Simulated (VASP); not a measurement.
# CdS (F-43m) under a change of volume, part 2 of 2

Wanted: the response of CdS to a change of volume, as a table, with a fit that predicts a row left out.

VASP 6.6.1, plane waves and PAW; the level of theory is named at each step.

So far. Step 5 (Band edges, r2SCAN with spin-orbit coupling): The run ends at a pressure of 1.75 GPa.

## (6) The whole series

Runs beyond LDA use the data sets made with LDA; this shifts their levels slightly, and their total energies have another zero (at TB-mBJ, which has no energy functional, they mean nothing).

The other members went through these steps as far as the tables show, with the same cutoff and, step by step, the same mesh; 25 runs are not shown. The session took 2.9 core hours (wall time by ranks) on a shared machine.

```
volume over the relaxed volume  volume (Å³/atom)  pressure (GPa)  energy above the unstrained row (meV/atom)  gap on the mesh, LDA (eV)
                         0.940            22.544           4.890                                      22.381                      1.094
                         0.955            22.904           3.511                                      12.528                      1.062
                         0.970            23.263           2.243                                       5.691                      1.029
                         0.985            23.623           1.079                                       1.569                      0.997
                             1            23.983           0.007                                       0.000                      0.965
                         1.015            24.343          -0.976                                       0.713                      0.933
                         1.030            24.702          -1.880                                       3.554                      0.901
                         1.045            25.062          -2.712                                       8.328                      0.870
                         1.060            25.422          -3.477                                      14.923                      0.838
```

A cubic of the pressure in ln(V/V₀) through all rows has the slope −B at V₀: B = 68 GPa, and its curvature gives B′ = 4.6.

Band edges at TB-mBJ with spin-orbit coupling, counted from the valence-band top at Γ, spin-orbit pairs averaged, with one row partly withheld:

```
volume over the relaxed volume  gap (eV)  conduction band at Γ (eV)  Δ or X valley along z (eV)  L valley along [111] (eV)  second valence level below the top (eV)  third valence level below the top (eV)
                         0.940     2.787                      2.787                       4.554                      4.428                                    0.000                                   0.018
                         0.955         ?                          ?                       4.594                      4.416                                    0.000                                   0.020
                         0.970     2.736                      2.736                       4.631                      4.402                                    0.000                                   0.022
                         0.985     2.710                      2.710                       4.667                      4.387                                    0.000                                   0.023
                             1     2.685                      2.685                       4.703                      4.372                                    0.000                                   0.025
                         1.015     2.658                      2.658                       4.736                      4.356                                    0.000                                   0.027
                         1.030     2.632                      2.632                       4.767                      4.338                                    0.000                                   0.028
                         1.045     2.604                      2.604                       4.795                      4.318                                    0.000                                   0.030
                         1.060     2.576                      2.576                       4.822                      4.298                                    0.000                                   0.032
```

Conduction masses, in electron masses (the axis is [001]):

```
volume over the relaxed volume  conduction mass at Γ, along the axis
                         0.940                                 0.246
                         0.955                                 0.245
                         0.970                                 0.245
                         0.985                                 0.244
                             1                                 0.246
                         1.015                                 0.244
                         1.030                                 0.244
                         1.045                                 0.245
                         1.060                                 0.246
```

Band edges at r2SCAN with spin-orbit coupling, counted from the valence-band top at Γ, spin-orbit pairs averaged:

```
volume over the relaxed volume  gap (eV)  conduction band at Γ (eV)  Δ or X valley along z (eV)  L valley along [111] (eV)  second valence level below the top (eV)  third valence level below the top (eV)
                         0.940     1.796                      1.796                       3.656                      3.590                                    0.000                                   0.029
                         0.955     1.762                      1.762                       3.686                      3.571                                    0.000                                   0.031
                         0.970     1.727                      1.727                       3.715                      3.552                                    0.000                                   0.033
                         0.985     1.692                      1.692                       3.743                      3.531                                    0.000                                   0.034
                             1     1.657                      1.657                       3.769                      3.510                                    0.000                                   0.036
                         1.015     1.623                      1.623                       3.795                      3.488                                    0.000                                   0.038
                         1.030     1.589                      1.589                       3.818                      3.465                                    0.000                                   0.039
                         1.045     1.554                      1.554                       3.841                      3.441                                    0.000                                   0.041
                         1.060     1.520                      1.520                       3.862                      3.417                                    0.000                                   0.042
```

Conduction masses, in electron masses (the axis is [001]):

```
volume over the relaxed volume  conduction mass at Γ, along the axis
                         0.940                                 0.163
                         0.955                                 0.162
                         0.970                                 0.161
                         0.985                                 0.159
                             1                                 0.157
                         1.015                                 0.156
                         1.030                                 0.153
                         1.045                                 0.152
                         1.060                                 0.150
```

## (7) Fit and prediction

The quantity to fit is the conduction level at Γ above the mean of the three top valence levels at TB-mBJ with spin-orbit coupling: 2.793, 2.743, 2.718, 2.693, 2.667, 2.641, 2.614, 2.586 eV in the rows shown.

A least-squares parabola through the 8 rows shown, with u the logarithm of the volume ratio: E = − 1.748 u² − 1.718 u + 2.693 (eV), r.m.s. residual 4.9e-4 eV.

For the withheld row, u = -0.04604, the fit gives 2.7682 eV.

## (8) Checking the prediction

The calculation gives 2.7680 eV, so the prediction is 0.0002 eV too high.

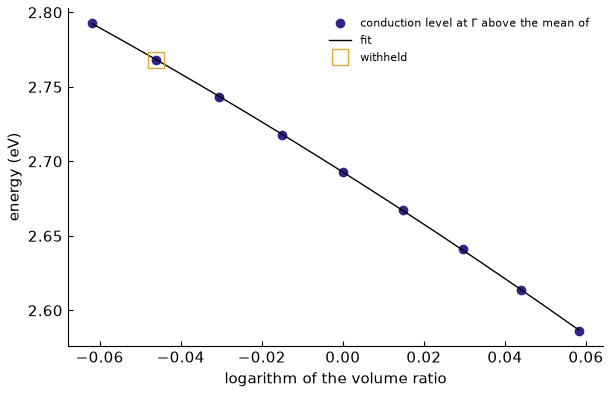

The rows, the fit and the withheld row.

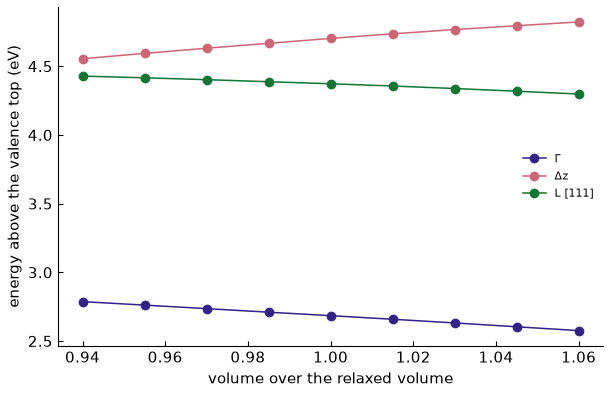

Conduction valleys at TB-mBJ with spin-orbit coupling.

## (9) Outcome

| Item | Value |
| --- | --- |
| bulk modulus | 68 GPa |
| gap of the unstrained cell, TB-mBJ with spin-orbit coupling | 2.68 eV |
| gap of the unstrained cell, r2SCAN with spin-orbit coupling | 1.66 eV |
| dE/d ln V of the conduction level at Γ above the mean of the three top valence levels, TB-mBJ with spin-orbit coupling | -1.72 eV |
| error of the predicted row | 0.2 meV |

**Reading.** The slope of the energy gives 0.18 GPa at the relaxed volume where the pressure column has 0.01 GPa, a mark of the finite basis. At TB-mBJ with spin-orbit coupling the lowest conduction valley is Γ throughout, and the gap runs between 2.58 and 2.79 eV. At r2SCAN with spin-orbit coupling the lowest conduction valley is Γ throughout, and the gap runs between 1.52 and 1.80 eV. Hole masses are left out throughout, since the top bands are degenerate or cross in many series; of conduction masses, those of the Γ, L and (for Si and Ge under (001) strain) Δ valleys are kept where they change by under an eighth between rows. TB-mBJ is a potential fitted for gaps; it has no energy functional, so its total energies and forces mean nothing, and its bands tend to come out too narrow. r2SCAN opens gaps somewhat over GGA but leaves them below measured values as a rule. Δ or X levels are the lowest on their line, refined by a parabola unless they lie at X; the gap is read from all points sampled and can differ from the lowest valley by some meV, or by tens of meV where strain moves the valence top off Γ. Temperature, zero-point motion and excitons are left out.

Measured cost of this study's runs, whether or not they are used above (VASP, CdS, 2 atoms, cutoff 450 eV), on shared hosts:

| run | level | k-mesh | hardware | runs | wall time |
| --- | --- | --- | --- | --- | --- |
| cell relaxation | LDA | 9×9×9 | 12 MPI ranks of AMD EPYC 7R43 (Zen 3) | 2 | 3.8 to 5.8 s each |
| relaxation of atoms | LDA | 9×9×9 | 3 MPI ranks of AMD EPYC 7R43 (Zen 3) | 6 | 6.2 to 7.2 s each |
| SCF and bands | TB-mBJ, spin-orbit | 7×7×7 | 3 MPI ranks of AMD EPYC 7R43 (Zen 3) | 9 | 2 to 3.8 min each |
| SCF and bands | r2SCAN, spin-orbit | 7×7×7 | 3 MPI ranks of AMD EPYC 7R43 (Zen 3) | 9 | 3.3 to 4.6 min each |

[Lines on the potential files, build, host, timing and source positions are cut from VASP's logs without a mark.]

[Logs are printed without paths, hosts, clocks, repeated set-up lines and the standing remarks that a program may print on its own settings, such as how far it seeks lower states.]

[Hosts, paths, dates, database ids (printed as entryN), source tags and the programs' standing remarks are cut or masked in the printed files.]

[In band tables of VASP the shares of atoms and orbitals are scaled to a sum of 1 inside the atoms' spheres.]
